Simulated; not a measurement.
**Simulated STM of Ag(100)-(3x1)-P, top site**

What would an STM show on Ag(100)-(3x1)-P, top site at several biases?

Method: plane-wave DFT, PBEsol, built-in PAW, in the first sound run; inputs show where later runs differ.

### 1. Starting point

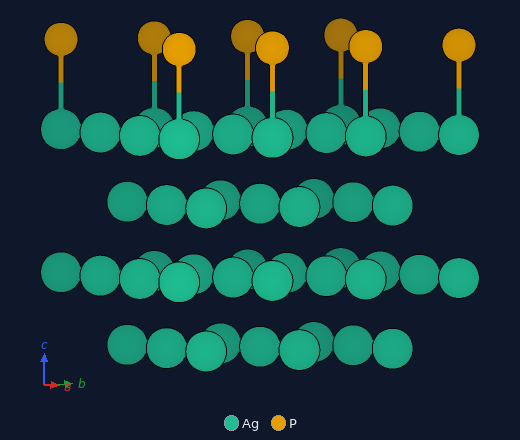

The cell as given, from the side, with the c axis up (silver teal, phosphorus orange). 1×3×1 cells are drawn. Some periodic images of atoms are drawn too.

The cell holds 13 atoms: 12 Ag and 1 P. Cell: a = 8.676 Å, b = 2.892 Å, c = 25.705 Å, α = 90.0°, β = 90.0°, γ = 90.0°. Vacuum lies along c.

### 2. Relaxation

The structure is relaxed first, because levels and dipoles at a surface follow the positions of the outer atoms.

The input, input.yaml:

```yaml
crystal:
  lattice:
    - [8.6762002052, 0.0, 0.0]
    - [0.0, 2.8920667351, 0.0]
    - [0.0, 0.0, 25.7049058349]
  atoms:
    - { symbol: Ag, position: [0.16666667, 0.5, 0.3306761773] }
    - { symbol: Ag, position: [0.5, 0.5, 0.3306761773] }
    - { symbol: Ag, position: [0.83333333, 0.5, 0.3306761773] }
    - { symbol: Ag, position: [0.0, 0.0, 0.4102329753] }
    - { symbol: Ag, position: [0.33333333, 0.0, 0.4102329753] }
    - { symbol: Ag, position: [0.66666667, 0.0, 0.4102329753] }
    - { symbol: Ag, position: [0.16666667, 0.5, 0.4897897732] }
    - { symbol: Ag, position: [0.5, 0.5, 0.4897897732] }
    - { symbol: Ag, position: [0.83333333, 0.5, 0.4897897732] }
    - { symbol: Ag, position: [0.0, 0.0, 0.5693465712] }
    - { symbol: Ag, position: [0.33333333, 0.0, 0.5693465712] }
    - { symbol: Ag, position: [0.66666667, 0.0, 0.5693465712] }
    - { symbol: P, position: [0.0, 0.0, 0.6693238227] }
kpoints:
  mp_grid: { grid: [4, 10, 1] }
hamiltonian:
  xc: pbesol
scf:
  occupations: { method: fermi_dirac, width: 0.1 }
  convergence: { dr2_threshold: 1.0e-08 }
efield:
  axis: 3
  dipole_correction: true
  ramp_position: 0.97
  ramp_width: 0.06
relax:
  f_tol: 0.015
  max_steps: 90
  constraints: [{ sites: [0, 1, 2, 3, 4, 5] }]
output:
  write_potential: true
  write_density: true
  volumetric_format: npy
```

Launch:

```bash
$ dft run input.yaml --threads 4 --pin off --max-ram 12288MiB --backend cpu --events-out ev --progress --plain --runs-dir out
```

Numbers of over 12 decimals in the logs are rounded to 6 here.

What it wrote:

```text
Engine: dft, aarch64-unknown-linux-gnu
Pseudopotentials: kind: paw
Pseudopotential: Ag, paw, valence charge 19, recommended cutoff 420 eV (normal), Ag.paw
Pseudopotential: P, paw, valence charge 5, recommended cutoff 420 eV (normal), P.paw
Functional definition: PBEsol
  exchange = pbesol_x
  correlation = pbesol_c
Crystal: 13 atoms, lattice volume = 644.991 Å³
Basis set: ecut = 420 eV, 12637 PW (Γ), exchange–correlation on 120×40×360 points (8 copies of the dense FFT grid, shifted against one another)
Bands: 140, of which v1, the nominal top of the filled ones, is band 117 counted from 1 (116 counted from 0)
Symmetry: 4 space group operations
Space group: Pmm2 (ITA 25), of the structure as read, at distance tolerance 8.6e-5 Å
k-points: 18 of 40
Non-local potential: Ag, projectors of the file, l = 0: 3, l = 1: 2, l = 2: 2, l = 3: 1
Non-local potential: P, projectors of the file, l = 0: 2, l = 1: 2, l = 2: 2
PAW form: soft (Blöchl's): semilocal exchange-correlation on the pseudo side does not see the compensation charge
PAW frozen core: Ag, regenerated for the run's functional, and the local potential with it (the file was generated under x = pbe(κ = 0.804, μ = 0.219515), c = pbe(β = 0.066725))
PAW frozen core: P, regenerated for the run's functional, and the local potential with it (the file was generated under x = pbe(κ = 0.804, μ = 0.219515), c = pbe(β = 0.066725))
PAW one-centre angular grid: Ag, 590 points (default); XC on 64 Gauss nodes
PAW one-centre angular grid: P, 110 points (default); XC on 64 Gauss nodes
Initial density: superposition of atomic densities (neutral atoms: chi_scale 0, normalization atom), corrected by the library's trained network
Initial wavefunctions: pseudopotential atomic-orbital guess
Functional: x = pbesol(κ = 0.804, μ = 0.123457), c = pbesol(β = 0.046)
SCF iter   1: F=—  HF=-91001.969415 eV  |F-HF|=—  |Δ(HF+E_count)|=         —  Δρ=5.36e-3  dr2=3.37e-1  ethr=1.77e-3  p=-0.147 e·Å  D=-4.12e-2 V/Å  ΔV_dip=1.06 eV  dr2_dipole=9.29e-2  V_vac-E_F(+/−)=5.34/4.28 eV  ⟨swp⟩=7.9  Hψ=10859  notcnv=0  defer=122
efield: sawtooth ramp at fractional position 0.9700 (set: `efield.ramp_position`, or a place that a band, a saddle search or an elastic batch's reference lends), width 0.0600; the density the first Hamiltonian is built on has a dipole p = -0.147 e·Å; the dipole correction subtracts the counter field D = -4.12e-2 V/Å, which shifts the + side's vacuum level by +1.06 eV against the − side's; the planar-averaged density in the ramp window peaks in size at 6.7e-6 e/Å³
preconditioner: auto → LDOS  [metal: Δε(μ)=0.046 eV  Ē_g=8.633 eV  σ=0.100 eV  W_gap=0.11  n_scr=114 (ndim 8)  ℏωp=17.1 eV  f_vac=0.593  D(μ)=4.28/eV (n_scr^D=22)  β→1.0]
SCF iter   2: F=—  HF=-91002.024003 eV  |F-HF|=—  |Δ(HF+E_count)|=   5.46e-2  Δρ=7.87e-3  dr2=3.26e-1  ethr=1.45e-4  p=-0.124 e·Å  D=-3.49e-2 V/Å  ΔV_dip=0.90 eV  dr2_dipole=9.69e-4  V_vac-E_F(+/−)=5.30/4.40 eV  ⟨swp⟩=2.0  Hψ=5209  notcnv=0  defer=209
SCF iter   3: F=—  HF=-91001.931494 eV  |F-HF|=—  |Δ(HF+E_count)|=   9.25e-2  Δρ=1.68e-3  dr2=1.79e-2  ethr=1.40e-4  p=-0.129 e·Å  D=-3.61e-2 V/Å  ΔV_dip=0.93 eV  dr2_dipole=1.94e-3  V_vac-E_F(+/−)=5.30/4.37 eV  ⟨swp⟩=2.1  Hψ=3680  notcnv=0  defer=209
SCF iter   4: F=—  HF=-91001.927240 eV  |F-HF|=—  |Δ(HF+E_count)|=   4.25e-3  Δρ=3.59e-4  dr2=8.57e-4  ethr=7.70e-6  p=-0.129 e·Å  D=-3.61e-2 V/Å  ΔV_dip=0.93 eV  dr2_dipole=5.19e-5  V_vac-E_F(+/−)=5.29/4.36 eV  ⟨swp⟩=2.0  Hψ=4340  notcnv=0  defer=209
SCF iter   5: F=—  HF=-91001.927035 eV  |F-HF|=—  |Δ(HF+E_count)|=   2.05e-4  Δρ=1.31e-4  dr2=1.06e-4  ethr=3.68e-7  p=-0.129 e·Å  D=-3.61e-2 V/Å  ΔV_dip=0.93 eV  dr2_dipole=3.77e-7  V_vac-E_F(+/−)=5.29/4.36 eV  ⟨swp⟩=2.0  Hψ=4310  notcnv=0  defer=209
SCF iter   6: F=—  HF=-91001.927048 eV  |F-HF|=—  |Δ(HF+E_count)|=   1.27e-5  Δρ=3.01e-5  dr2=4.61e-6  ethr=4.54e-8  p=-0.129 e·Å  D=-3.61e-2 V/Å  ΔV_dip=0.93 eV  dr2_dipole=2.97e-8  V_vac-E_F(+/−)=5.29/4.36 eV  ⟨swp⟩=2.3  Hψ=4298  notcnv=0  defer=209
SCF iter   7: F=—  HF=-91001.926820 eV  |F-HF|=—  |Δ(HF+E_count)|=   2.28e-4  Δρ=1.29e-5  dr2=1.36e-6  ethr=1.98e-9  p=-0.129 e·Å  D=-3.62e-2 V/Å  ΔV_dip=0.93 eV  dr2_dipole=6.04e-8  V_vac-E_F(+/−)=5.29/4.36 eV  ⟨swp⟩=3.1  Hψ=5145  notcnv=0  defer=209
SCF iter   8: F=—  HF=-91001.926821 eV  |F-HF|=—  |Δ(HF+E_count)|=   2.52e-7  Δρ=4.33e-6  dr2=1.47e-7  ethr=5.82e-10  p=-0.129 e·Å  D=-3.62e-2 V/Å  ΔV_dip=0.93 eV  dr2_dipole=2.06e-9  V_vac-E_F(+/−)=5.29/4.36 eV  ⟨swp⟩=2.0  Hψ=4249  notcnv=0  defer=209
SCF iter   9: F=—  HF=-91001.926821 eV  |F-HF|=—  |Δ(HF+E_count)|=   4.50e-8  Δρ=1.62e-6  dr2=1.65e-8  ethr=6.33e-11  p=-0.129 e·Å  D=-3.62e-2 V/Å  ΔV_dip=0.93 eV  dr2_dipole=9.35e-10  V_vac-E_F(+/−)=5.29/4.36 eV  ⟨swp⟩=2.0  Hψ=3797  notcnv=0  defer=209
SCF iter  10: F=-91001.926821 eV  HF=-91001.926821 eV  |F-HF|=3.13e-9  |Δ(HF+E_count)|=   1.05e-8  Δρ=6.15e-7  dr2=2.85e-9  ethr=4.29e-12  p=-0.129 e·Å  D=-3.62e-2 V/Å  ΔV_dip=0.93 eV  dr2_dipole=1.38e-10  V_vac-E_F(+/−)=5.29/4.36 eV  ⟨swp⟩=8.9  Hψ=15173  notcnv=0
SCF 1 converged in 10 iterations: F = -91001.926821 eV  dr2 = 2.85e-9
  greatest PAW one-centre occupation: 1.001 electrons in one spin orbital (limit 2), on the Ag atom at site 9 (counted from 0), in its partial waves of l = 0
relax step   1: F+E_penalty+E_count = -91001.92682057 eV  Δ(F+E_penalty+E_count) = +0.000e0 eV  max|allowed force component| = 1.178e0 eV/Å  Δτ_max = 0.0000 Å  (10 SCF iters, accepted)
Initial density: handed on by an earlier stage of this run
Initial wavefunctions: those handed on with the density
iter 1 solved again at ethr=2.21e-5 eV; its pass at ethr=3.10e-3 eV (dr2=5.15e-2 eV) is discarded
SCF iter   1: F=—  HF=-91002.114928 eV  |F-HF|=—  |Δ(HF+E_count)|=         —  Δρ=2.40e-3  dr2=4.29e-2  ethr=2.21e-5  p=-0.129 e·Å  D=-3.62e-2 V/Å  ΔV_dip=0.93 eV  dr2_dipole=8.28e-4  V_vac-E_F(+/−)=5.28/4.35 eV  ⟨swp⟩=2.0  Hψ=9397  notcnv=0  defer=212
efield: sawtooth ramp at fractional position 0.9700 (set: `efield.ramp_position`, or a place that a band, a saddle search or an elastic batch's reference lends), width 0.0600; the density the first Hamiltonian is built on has a dipole p = -0.129 e·Å; the dipole correction subtracts the counter field D = -3.62e-2 V/Å, which shifts the + side's vacuum level by +0.93 eV against the − side's; the planar-averaged density in the ramp window peaks in size at 7.1e-7 e/Å³
preconditioner: auto → LDOS  [metal: Δε(μ)=0.112 eV  Ē_g=8.746 eV  σ=0.100 eV  W_gap=0.27  n_scr=114 (ndim 8)  ℏωp=17.1 eV  f_vac=0.597  D(μ)=4.02/eV (n_scr^D=22)  β→1.0]
[...]
SCF iter   9: F=-91002.143951 eV  HF=-91002.143951 eV  |F-HF|=4.69e-9  |Δ(HF+E_count)|=   2.26e-8  Δρ=5.86e-7  dr2=3.28e-9  ethr=4.29e-12  p=-0.114 e·Å  D=-3.19e-2 V/Å  ΔV_dip=0.82 eV  dr2_dipole=1.99e-11  V_vac-E_F(+/−)=5.21/4.39 eV  ⟨swp⟩=9.0  Hψ=15779  notcnv=0
SCF 3 converged in 9 iterations: F = -91002.143951 eV  dr2 = 3.28e-9
relax step   3: F+E_penalty+E_count = -91002.14395114 eV  Δ(F+E_penalty+E_count) = -3.882e-2 eV  max|allowed force component| = 2.342e-1 eV/Å  Δτ_max = 0.1931 Å  (9 SCF iters, accepted)
[...]
relax step   4: F+E_penalty+E_count = -91002.14843190 eV  Δ(F+E_penalty+E_count) = -4.481e-3 eV  max|allowed force component| = 1.963e-2 eV/Å  Δτ_max = 0.0444 Å  (8 SCF iters, accepted)
[...]
relax step   5: F+E_penalty+E_count = -91002.14892327 eV  Δ(F+E_penalty+E_count) = -4.914e-4 eV  max|allowed force component| = 1.666e-2 eV/Å  Δτ_max = 0.0213 Å  (7 SCF iters, accepted)
SCF iter   1: F=—  HF=-91002.149308 eV  |F-HF|=—  |Δ(HF+E_count)|=         —  Δρ=1.28e-4  dr2=1.10e-4  ethr=5.26e-7  p=-0.111 e·Å  D=-3.12e-2 V/Å  ΔV_dip=0.80 eV  dr2_dipole=2.71e-6  V_vac-E_F(+/−)=5.19/4.39 eV  ⟨swp⟩=3.1  Hψ=5759  notcnv=0  defer=216
efield: sawtooth ramp at fractional position 0.9700 (set: `efield.ramp_position`, or a place that a band, a saddle search or an elastic batch's reference lends), width 0.0600; the density the first Hamiltonian is built on has a dipole p = -0.111 e·Å; the dipole correction subtracts the counter field D = -3.12e-2 V/Å, which shifts the + side's vacuum level by +0.80 eV against the − side's; the planar-averaged density in the ramp window peaks in size at 6.5e-7 e/Å³
preconditioner: auto → LDOS  [metal: Δε(μ)=0.049 eV  Ē_g=8.832 eV  σ=0.100 eV  W_gap=0.12  n_scr=114 (ndim 8)  ℏωp=17.1 eV  f_vac=0.601  D(μ)=4.01/eV (n_scr^D=22)  β→1.0]
SCF iter   2: F=—  HF=-91002.149321 eV  |F-HF|=—  |Δ(HF+E_count)|=   1.37e-5  Δρ=1.08e-4  dr2=7.57e-5  ethr=4.74e-8  p=-0.112 e·Å  D=-3.13e-2 V/Å  ΔV_dip=0.80 eV  dr2_dipole=1.11e-6  V_vac-E_F(+/−)=5.20/4.39 eV  ⟨swp⟩=2.3  Hψ=4901  notcnv=0  defer=216
SCF iter   3: F=—  HF=-91002.149345 eV  |F-HF|=—  |Δ(HF+E_count)|=   2.37e-5  Δρ=1.78e-5  dr2=1.81e-6  ethr=3.25e-8  p=-0.112 e·Å  D=-3.13e-2 V/Å  ΔV_dip=0.80 eV  dr2_dipole=6.17e-9  V_vac-E_F(+/−)=5.20/4.39 eV  ⟨swp⟩=2.0  Hψ=4026  notcnv=0  defer=216
SCF iter   4: F=—  HF=-91002.149023 eV  |F-HF|=—  |Δ(HF+E_count)|=   3.22e-4  Δρ=1.04e-5  dr2=6.22e-7  ethr=7.77e-10  p=-0.112 e·Å  D=-3.13e-2 V/Å  ΔV_dip=0.80 eV  dr2_dipole=1.74e-9  V_vac-E_F(+/−)=5.20/4.39 eV  ⟨swp⟩=3.0  Hψ=5413  notcnv=0  defer=216
SCF iter   5: F=—  HF=-91002.149023 eV  |F-HF|=—  |Δ(HF+E_count)|=   7.67e-8  Δρ=3.67e-6  dr2=7.57e-8  ethr=2.67e-10  p=-0.112 e·Å  D=-3.13e-2 V/Å  ΔV_dip=0.80 eV  dr2_dipole=2.63e-10  V_vac-E_F(+/−)=5.20/4.39 eV  ⟨swp⟩=2.6  Hψ=3715  notcnv=0  defer=216
SCF iter   6: F=-91002.149023 eV  HF=-91002.149023 eV  |F-HF|=1.08e-9  |Δ(HF+E_count)|=   2.05e-9  Δρ=8.37e-7  dr2=4.48e-9  ethr=4.29e-12  p=-0.112 e·Å  D=-3.13e-2 V/Å  ΔV_dip=0.80 eV  dr2_dipole=7.41e-12  V_vac-E_F(+/−)=5.20/4.39 eV  ⟨swp⟩=7.4  Hψ=16982  notcnv=0
SCF 6 converged in 6 iterations: F = -91002.149023 eV  dr2 = 4.48e-9
relax step   6: F+E_penalty+E_count = -91002.14902336 eV  Δ(F+E_penalty+E_count) = -1.001e-4 eV  max|allowed force component| = 7.902e-4 eV/Å  Δτ_max = 0.0067 Å  (6 SCF iters, accepted)
NSCF: frozen V_eff on 18 k-points
the band table was solved once a step of the walk had ended and its energy, with any forces and stress, was formed, with the checks that follow a solve (13019 applications of the Hamiltonian). They found nothing against the state; the energy, forces and stress were not computed again (output.eigenvalues in the input reference)
WARN: The output density's exchange-correlation potential varies sharply where the density is thin. Do not read a vacuum level from v_tot or v_xc, or from such a field of the output density. On a cell that repeats whose density bears no net charge and no dipole along the vacuum's axis use v_es (v_loc + v_h of the components); under efield.dipole_correction with no amplitude use v_es + v_field, which holds any externa [...]
SCF converged after 6 iterations
Free energy (F): -91002.149023 eV
Harris-Foulkes:  -91002.149023 eV  (|F-HF|=1.08e-9)
Internal energy: -91002.009979 eV  (E = F + TS)
E sigma→0 (E₀):  -91002.079501 eV
Entropy (-TS):   -0.139044 eV (-10.696 meV/atom)
Fermi energy:    2.536313 eV
Dipole field:    D = -0.031309 V/Å  (p = -0.111600 e·Å, saw-weighted, corrected)
Work function:   Φ+ = 5.1958 eV   Φ− = 4.3910 eV
Levels:          The Fermi level and band energies are counted from a zero that moves with the ramp; work functions are not
--- Per-component energies (eV) ---
  E_band       = -6169.195781
  E_kinetic    = 6389.235281
  E_local      = -415863.988751  (includes V_loc(G=0)·N_el)
  E_nonlocal   = 1027.544840
  E_hartree    = 205047.501672
  E_xc         = -2255.329183
  E_vxc        = -2859.796228  (∫ρ·V_xc dr)
  E_paw        = -46572.246191  (= ΣΔE_a)
  E_vpaw       = -4948.400783  (= ΣTr[D̂ρ^β])
  E_aug_tail   = 0.003598  (compensation charges beyond the density's cutoff)
  E_efield     = 0.001747  (sawtooth field / dipole correction)
  E_vefield    = -8.796713  (∫n·V_field dr)
  E_ewald      = 161221.348042
  E_core_change = 3.918965  (= ΣΔE_core)
  E_smearing   = -0.139044  (= −TS)
  E_closure    = -0.000000  (closes the sum)
  Σ components = -91002.149023   (vs F -91002.149023, Δ=0.00e0)
--- Forces (eV/Å), atoms counted from 1 ---
  atom   1  Ag    -0.02753088     0.00000000     0.26579961
  atom   2  Ag     0.00000000     0.00000000     0.26836539
  atom   3  Ag     0.02753088     0.00000000     0.26579961
  atom   4  Ag    -0.00000000     0.00000000    -0.30556803
  atom   5  Ag     0.16138384     0.00000000    -0.24697532
  atom   6  Ag    -0.16138384     0.00000000    -0.24697532
  atom   7  Ag    -0.00013656     0.00000000     0.00011018
  atom   8  Ag    -0.00000000     0.00000000    -0.00056275
  atom   9  Ag     0.00013656     0.00000000     0.00011018
  atom  10  Ag     0.00000000     0.00000000     0.00022956
  atom  11  Ag     0.00079021     0.00000000    -0.00018324
  atom  12  Ag    -0.00079021     0.00000000    -0.00018324
  atom  13  P      0.00000000     0.00000000     0.00006053
  max |Σ_I F_I| component: 2.72e-5 eV/Å
--- Band table (eV; the first three rows and the last of 18) ---
  k-point 0: bands = [... 113 lower, -0.3038, -0.2486, -0.0218, 1.1884, 1.3075, 2.3150, 2.7192, 3.3725, ... 19 higher]
  k-point 1: bands = [... 113 lower, 0.0568, 0.2348, 0.4342, 1.5026, 1.5538, 2.6087, 2.9496, 3.6848, ... 19 higher]
  k-point 2: bands = [... 113 lower, 0.6275, 0.9716, 1.1703, 2.1105, 2.1916, 3.3414, 3.5666, 3.8391, ... 19 higher]
  k-point 17: bands = [... 113 lower, 2.6483, 2.9226, 3.0779, 3.6079, 3.6232, 3.6461, 3.6856, 4.8219, ... 19 higher]
--- Relaxed structure (6 steps of the walk, 6 accepted, 0 SCFs on fresh bases) ---
  F+E_penalty+E_count = -91002.14902336 eV   max|allowed force component| = 7.902e-4 eV/Å
  atoms:
    - { symbol: Ag, position: [0.166667, 0.500000, 0.3306761773] }
    - { symbol: Ag, position: [0.500000, 0.500000, 0.3306761773] }
    - { symbol: Ag, position: [0.833333, 0.500000, 0.3306761773] }
    - { symbol: Ag, position: [0.0, 0.0, 0.4102329753] }
    - { symbol: Ag, position: [0.333333, 0.0, 0.4102329753] }
    - { symbol: Ag, position: [0.666667, 0.0, 0.4102329753] }
    - { symbol: Ag, position: [0.168408, 0.500000, 0.486906] }
    - { symbol: Ag, position: [0.500000, 0.500000, 0.490776] }
    - { symbol: Ag, position: [0.831592, 0.500000, 0.486906] }
    - { symbol: Ag, position: [-3.3260391594512746e-18, 0.0, 0.562605] }
    - { symbol: Ag, position: [0.329943, 0.0, 0.567193] }
    - { symbol: Ag, position: [0.670057, 0.0, 0.567193] }
    - { symbol: P, position: [-8.198954909488666e-18, 0.0, 0.652706] }
```

The job ended after 4.6 min (4 threads of Arm Neoverse V1, shared host; peak memory 2.4 GiB).

The steps of the relaxation:

```
step  energy less that of the first step (eV)  largest force component (eV/Å)
   1                                   0.0000                          1.1784
   2                                  -0.1783                          0.5097
   3                                  -0.2171                          0.2342
   4                                  -0.2216                          0.0196
   5                                  -0.2221                          0.0167
   6                                  -0.2222                          0.0008
```

The run keeps the 4 symmetry operations that it works with, so distortions that break them were not tested.

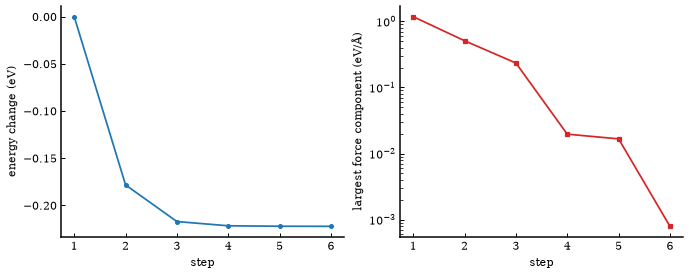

Energy and largest force along the relaxation.

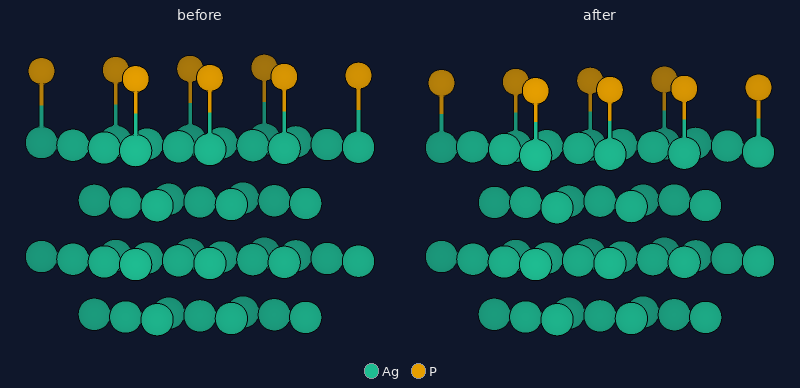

The structure before and after the relaxation, drawn at the same scale.

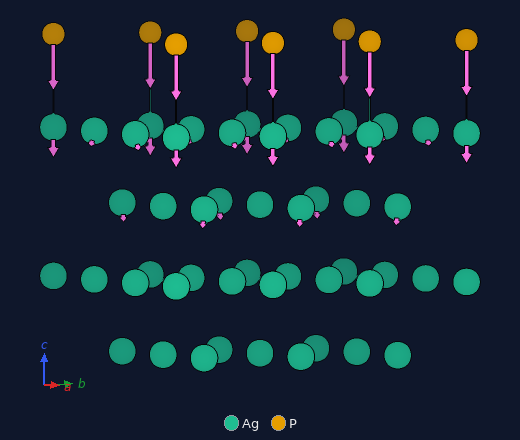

Displacements in the relaxation, exaggerated; the longest in the cell stands for 0.43 Å. 1×3×1 cells are drawn. Some periodic images of atoms are drawn too.

The atoms that moved most (Å):

```
atom      dx     dy      dz  length
 P13   0.000  0.000  -0.427   0.427
Ag10   0.000  0.000  -0.173   0.173
 Ag9  -0.015  0.000  -0.074   0.076
 Ag7   0.015  0.000  -0.074   0.076
Ag11  -0.029  0.000  -0.055   0.063
Ag12   0.029  0.000  -0.055   0.063
 Ag8   0.000  0.000   0.025   0.025
```

This step gave:

```
energy at zero smearing        : -91002.0795 eV
work function, upper face      : 5.196 eV
work function, lower face      : 4.391 eV
dipole along the normal        : -0.1116 e·Å
step between the vacuum levels : 0.8048 eV
```

The relaxation took 6 steps and lowered the energy by 0.22 eV; the largest force on the free atoms ends at 7.9e-4 eV/Å.

The work function of the upper face is 5.20 eV.

[end of part 1 of 3]

[Logs are printed without paths, hosts, clocks, repeated set-up lines and the standing remarks that a program may print on its own settings, such as how far it seeks lower states.]

[Hosts, paths, dates, database ids (printed as entryN), source tags and the programs' standing remarks are cut or masked in the printed files.]
